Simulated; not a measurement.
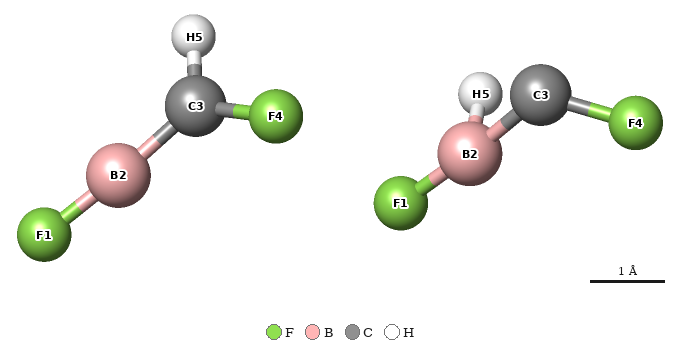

Two geometries of CHBF$_{2}$, drawn at one scale. One is the start of a relaxation, the other its converged end. A ball-and-stick model, seen at a tilt.

Theory: RKS PBE-D4/def2-SVP. Set-up: force threshold 0.03 eV/Å; at most 250 steps.

> Which geometry has the lower energy?

The left one is the relaxed one. The atom that moves furthest after the best rigid fit is H5 (1.10 Å). By element the largest moves are H 1.10 Å, C 0.59 Å, F 0.57 Å, B 0.34 Å. Near-neighbour distances that change, for instance: B2–H5 1.150 → 2.182 Å, C3–H5 1.654 → 1.106 Å, B2–C3 1.394 → 1.411 Å, F1–B2 1.281 → 1.297 Å. New bonds form: C3–H5 (1.65 → 1.11 Å). Bonds break: B2–H5 (1.15 → 2.18 Å). The energy falls by 59.9 kcal/mol in 16 accepted moves (19 points after the start). The largest force component goes from 4.4 to 0.03 eV/Å. The line search rejected the trial steps at points 8, 15, 17 of the run, counted from 0.

The run behind this (5 atoms in its input) took 13 s (wall time) on 2 threads of Intel Xeon Platinum 8488C. The command was `dft run in.yaml --threads 2 --pin off --events-out ev --progress --plain --max-ram 4352MiB`. The host was shared with other jobs. The program was a development build.
